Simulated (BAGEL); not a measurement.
# B3LYP/cc-pVDZ (density fitting with cc-pvqz-jkfit) run of C4H10 (butane)

What is the energy change on altering one bond length of C4H10 (butane) at B3LYP/cc-pVDZ (density fitting with cc-pvqz-jkfit)? 

The calculation is run with BAGEL 1.2.2.

5 further runs of the same task are left out: 4 that didn't finish, 1 set aside as unsound or not needed.

### 1 Starting point

The species is C4H10 (14 atoms), meant as a singlet with charge 0. As SMILES, `CCCC`. The shape is that of a PBE0-D4/def2-TZVP optimisation. This is one conformer, not always the lowest.

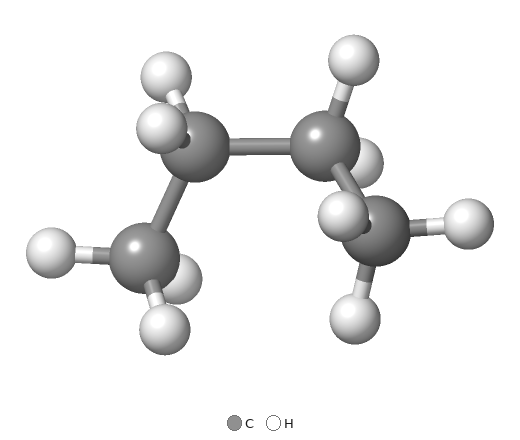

The structure, seen from a chosen angle (carbon grey, hydrogen white).

### 2 The energy at B3LYP/cc-pVDZ (density fitting with cc-pvqz-jkfit)

input.json

```json
{ "bagel": [

{
  "title": "molecule",
  "basis": "cc-pvdz.json",
  "df_basis": "cc-pvqz-jkfit",
  "angstrom": true,
  "geometry": [
    { "atom": "C", "xyz": [      -0.840000,       0.796620,       1.171050 ] },
    { "atom": "C", "xyz": [       0.298550,      -0.186150,       0.950140 ] },
    { "atom": "C", "xyz": [       0.896890,      -0.137880,      -0.450670 ] },
    { "atom": "C", "xyz": [      -0.068060,      -0.550510,      -1.550450 ] },
    { "atom": "H", "xyz": [      -1.692760,       0.584040,       0.522230 ] },
    { "atom": "H", "xyz": [      -1.198560,       0.761460,       2.202370 ] },
    { "atom": "H", "xyz": [      -0.517220,       1.822020,       0.966930 ] },
    { "atom": "H", "xyz": [       1.090590,       0.013320,       1.679630 ] },
    { "atom": "H", "xyz": [      -0.052350,      -1.204840,       1.154760 ] },
    { "atom": "H", "xyz": [       1.775930,      -0.790240,      -0.482010 ] },
    { "atom": "H", "xyz": [       1.264890,       0.876190,      -0.648100 ] },
    { "atom": "H", "xyz": [       0.421510,      -0.550250,      -2.527040 ] },
    { "atom": "H", "xyz": [      -0.924290,       0.124810,      -1.615070 ] },
    { "atom": "H", "xyz": [      -0.455120,      -1.558610,      -1.373770 ] }
  ]
},

{ "title": "ks", "xc_func": "b3lyp" },

{ "title": "print", "file": "orbitals.molden", "orbitals": true }

]}
```

The basis set cc-pVDZ is read from a file made from the Basis Set Exchange's data (not shown).

Launch:

```bash
$ BAGEL_NUM_THREADS=1 BAGEL input.json > input.out
```

Standard output:

```text
* using 1 threads per process

  ===============================================================
  ===============================================================

  *** Geometry ***

  { "atom" : "C", "xyz" : [     -1.587370,      1.505394,      2.212964 ] },
  { "atom" : "C", "xyz" : [      0.564178,     -0.351773,      1.795504 ] },
  { "atom" : "C", "xyz" : [      1.694876,     -0.260555,     -0.851643 ] },
  { "atom" : "C", "xyz" : [     -0.128615,     -1.040313,     -2.929926 ] },
  { "atom" : "H", "xyz" : [     -3.198853,      1.103676,      0.986872 ] },
  { "atom" : "H", "xyz" : [     -2.264950,      1.438951,      4.161876 ] },
  { "atom" : "H", "xyz" : [     -0.977404,      3.443119,      1.827233 ] },
  { "atom" : "H", "xyz" : [      2.060916,      0.025171,      3.174041 ] },
  { "atom" : "H", "xyz" : [     -0.098927,     -2.276818,      2.182180 ] },
  { "atom" : "H", "xyz" : [      3.356021,     -1.493337,     -0.910867 ] },
  { "atom" : "H", "xyz" : [      2.390296,      1.655759,     -1.224732 ] },
  { "atom" : "H", "xyz" : [      0.796538,     -1.039822,     -4.775414 ] },
  { "atom" : "H", "xyz" : [     -1.746655,      0.235857,     -3.052040 ] },
  { "atom" : "H", "xyz" : [     -0.860052,     -2.945346,     -2.596049 ] },

  Number of auxiliary basis functions:      934

  Since a DF basis is specified, we compute 2- and 3-index integrals:
    o Being stored without compression. Storage requirement is 0.084 GB

  Number of basis functions:      106
  Number of electrons      :       34

    * METHOD: MOLECULE                             0.83

  *** Kohn-Sham DFT ***

    * Removing 28336 points whose weight is below 1.00e-10
    * Grid points: 180348

  === Nuclear Repulsion ===
   132.9133913065

       - DIIS with orbital gradients will be used.

  === KS iteration (b3lyp / cc-pvdz.json) ===
      0       -124.98064093          0.09691899           0.60
      1       -123.50895646          0.11182134           0.59
      2       -110.67026611          0.15096814           0.59
      3       -153.35390460          0.07134486           0.59
      4       -148.58735825          0.11190865           0.59
      5       -155.55030379          0.06773904           0.59
      6       -156.19271055          0.05963584           0.59
      7       -153.87142405          0.07802836           0.60
      8       -158.33730247          0.01328735           0.60
      9       -158.39651582          0.00929776           0.60
     10       -158.45471985          0.00160437           0.60
     11       -158.45626345          0.00059610           0.59
     12       -158.45644462          0.00025080           0.60
     13       -158.45648494          0.00003193           0.60
     14       -158.45648542          0.00001183           0.59
     15       -158.45648549          0.00000418           0.60
     16       -158.45648550          0.00000227           0.60
     17       -158.45648550          0.00000034           0.59
     18       -158.45648550          0.00000019           0.59
     19       -158.45648550          0.00000006           0.59
     20       -158.45648550          0.00000001           0.59
     21       -158.45648550          0.00000001           0.60
    * SCF iteration converged.

    * Permanent dipole moment:
           (   -0.021060,     0.005705,    -0.008804) a.u.

    * METHOD: KS                                  14.33

    * METHOD: PRINT                                0.01

  ===============================================================
```

Run time: 15 s. Hardware: 1 thread of Intel Xeon 6975P-C (Granite Rapids), shared host; peak memory 0.86 GiB.

### 3 The distorted shape

input.json

```json
{ "bagel": [

{
  "title": "molecule",
  "basis": "cc-pvdz.json",
  "df_basis": "cc-pvqz-jkfit",
  "angstrom": "true",
  "geometry": [
    { "atom": "C", "xyz": [      -1.023986,       0.289625,       1.269757 ] },
    { "atom": "C", "xyz": [       0.114564,      -0.693145,       1.048847 ] },
    { "atom": "C", "xyz": [       0.712904,      -0.644875,      -0.351963 ] },
    { "atom": "C", "xyz": [      -0.252046,      -1.057505,      -1.451743 ] },
    { "atom": "H", "xyz": [      -1.876746,       0.077045,       0.620937 ] },
    { "atom": "H", "xyz": [      -1.382546,       0.254465,       2.301077 ] },
    { "atom": "H", "xyz": [      -0.701206,       1.315025,       1.065637 ] },
    { "atom": "H", "xyz": [       0.906604,      -0.493675,       1.778337 ] },
    { "atom": "H", "xyz": [      -0.236336,      -1.711835,       1.253467 ] },
    { "atom": "H", "xyz": [       1.591944,      -1.297235,      -0.383303 ] },
    { "atom": "H", "xyz": [       1.264890,       0.876190,      -0.648100 ] },
    { "atom": "H", "xyz": [       0.237524,      -1.057245,      -2.428333 ] },
    { "atom": "H", "xyz": [      -1.108276,      -0.382185,      -1.516363 ] },
    { "atom": "H", "xyz": [      -0.639106,      -2.065605,      -1.275063 ] }
  ]
},

{
  "title": "ks",
  "xc_func": "b3lyp"
},

{
  "title": "print",
  "file": "orbitals.molden",
  "orbitals": "true"
}

]}
```

The basis set cc-pVDZ is read from a file made from the Basis Set Exchange's data (not shown).

Launch:

```bash
$ BAGEL_NUM_THREADS=1 BAGEL input.json > input.out
```

Standard output:

```text
* using 1 threads per process

  ===============================================================
  ===============================================================

  *** Geometry ***

  { "atom" : "C", "xyz" : [     -1.935053,      0.547312,      2.399493 ] },
  { "atom" : "C", "xyz" : [      0.216495,     -1.309854,      1.982034 ] },
  { "atom" : "C", "xyz" : [      1.347193,     -1.218637,     -0.665114 ] },
  { "atom" : "C", "xyz" : [     -0.476298,     -1.998395,     -2.743397 ] },
  { "atom" : "H", "xyz" : [     -3.546536,      0.145594,      1.173401 ] },
  { "atom" : "H", "xyz" : [     -2.612633,      0.480869,      4.348405 ] },
  { "atom" : "H", "xyz" : [     -1.325087,      2.485037,      2.013762 ] },
  { "atom" : "H", "xyz" : [      1.713233,     -0.932911,      3.360570 ] },
  { "atom" : "H", "xyz" : [     -0.446610,     -3.234899,      2.368709 ] },
  { "atom" : "H", "xyz" : [      3.008338,     -2.451419,     -0.724338 ] },
  { "atom" : "H", "xyz" : [      2.390296,      1.655759,     -1.224732 ] },
  { "atom" : "H", "xyz" : [      0.448855,     -1.997903,     -4.588884 ] },
  { "atom" : "H", "xyz" : [     -2.094338,     -0.722225,     -2.865511 ] },
  { "atom" : "H", "xyz" : [     -1.207735,     -3.903428,     -2.409520 ] },

  Number of auxiliary basis functions:      934

  Since a DF basis is specified, we compute 2- and 3-index integrals:
    o Being stored without compression. Storage requirement is 0.084 GB

  Number of basis functions:      106
  Number of electrons      :       34

    * METHOD: MOLECULE                             0.84

  *** Kohn-Sham DFT ***

    * Removing 27663 points whose weight is below 1.00e-10
    * Grid points: 181021

  === Nuclear Repulsion ===
   131.1453645789

       - DIIS with orbital gradients will be used.

  === KS iteration (b3lyp / cc-pvdz.json) ===
      0       -124.31171439          0.09628270           0.61
      1       -125.25441725          0.12250848           0.60
      2       -117.99176895          0.14756234           0.59
      3       -154.75157229          0.06302036           0.61
      4       -153.57120412          0.07429288           0.59
      5       -158.01299004          0.02302536           0.60
      6       -158.24247590          0.01418238           0.61
      7       -158.36320390          0.00597989           0.61
      8       -158.38578602          0.00210646           0.60
      9       -158.38828411          0.00099952           0.60
     10       -158.38894936          0.00011196           0.59
     11       -158.38895853          0.00003817           0.60
     12       -158.38895967          0.00000964           0.62
     13       -158.38895974          0.00000126           0.59
     14       -158.38895974          0.00000072           0.60
     15       -158.38895974          0.00000014           0.60
     16       -158.38895974          0.00000002           0.59
     17       -158.38895974          0.00000001           0.59
     18       -158.38895974          0.00000001           0.60
    * SCF iteration converged.

    * Permanent dipole moment:
           (    0.144291,     0.303271,    -0.071309) a.u.

    * METHOD: KS                                  12.69

    * METHOD: PRINT                                0.01

  ===============================================================
```

Wall time 14 s (1 thread of Intel Xeon 6975P-C (Granite Rapids), shared host); peak memory 0.87 GiB.

### 4 What came out

At B3LYP/cc-pVDZ (density fitting with cc-pvqz-jkfit):

| quantity | value |
| --- | --- |
| first shape: total energy | -158.45649 Eh |
| first shape: dipole moment | 0.06 D |
| first shape: HOMO energy | -8.71 eV |
| first shape: LUMO energy | 1.61 eV |
| first shape: HOMO–LUMO gap | 10.32 eV |
| distorted shape: total energy | -158.38896 Eh |
| distorted shape: dipole moment | 0.87 D |
| distorted shape: HOMO energy | -7.70 eV |
| distorted shape: LUMO energy | 0.05 eV |
| distorted shape: HOMO–LUMO gap | 7.74 eV |
| energy change with the C3–H11 bond stretched from 1.097 to 1.645 Å | 1.837 eV |

With the C3–H11 bond stretched from 1.097 to 1.645 Å the energy rises by 1.84 eV (42 kcal/mol). The first shape isn't relaxed at this level, so the change isn't measured from a minimum.
